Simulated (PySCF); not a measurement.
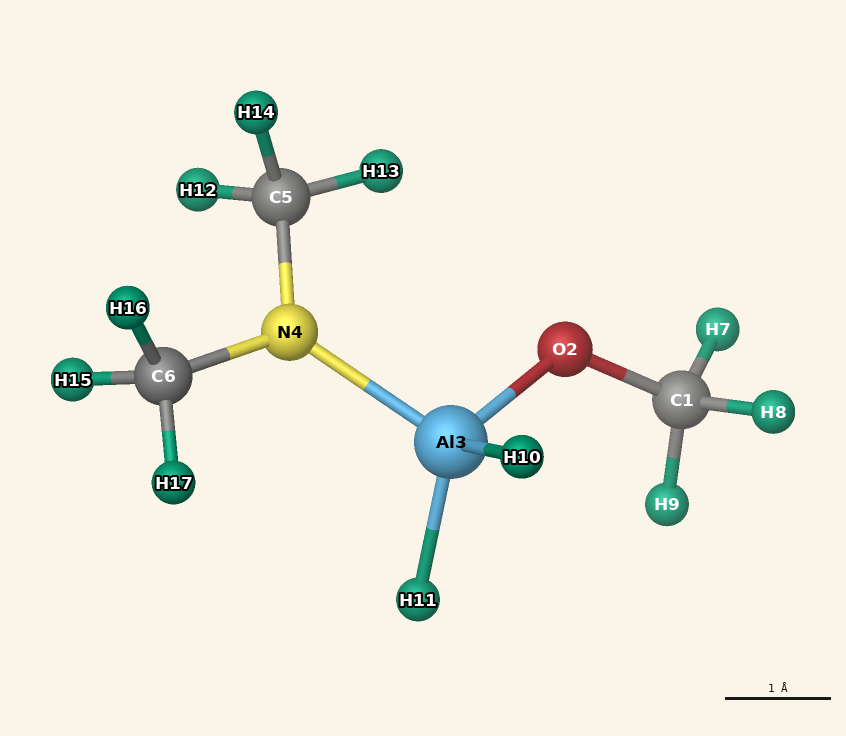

The atoms are numbered. The species has charge −1 and is a spin singlet. Computed geometry: PBE0-D3(BJ)/def2-SVP optimisation. No frequency run is at hand to confirm it as a minimum.

Question: Describe the coordination of atom 6.

Answer: C6 has 4 neighbours (N4 at 1.42, H15 at 1.12, H16 at 1.12, H17 at 1.10 Å); the arrangement is tetrahedral.

Question: Describe the coordination of atom 5.

Answer: C5 has 4 neighbours (N4 at 1.42, H12 at 1.12, H13 at 1.10, H14 at 1.12 Å); the arrangement is tetrahedral.

Question: What is the geometry at Al3?

Answer: Al3 has 4 neighbours (O2 at 1.79, N4 at 1.87, H10 at 1.65, H11 at 1.65 Å); the arrangement is tetrahedral.

Question: Describe the coordination of atom 2.

Answer: O2 has 2 neighbours (C1 at 1.36, Al3 at 1.79 Å); the arrangement is bent.

Question: What is the dihedral angle C1–O2–Al3–N4?

Answer: 162° in size, that is anti.

The PBE0-D3(BJ)/def2-SVP geometry optimisation behind this (17 atoms in its input) needed 2.3 min (wall time) on one thread (processor not recorded).
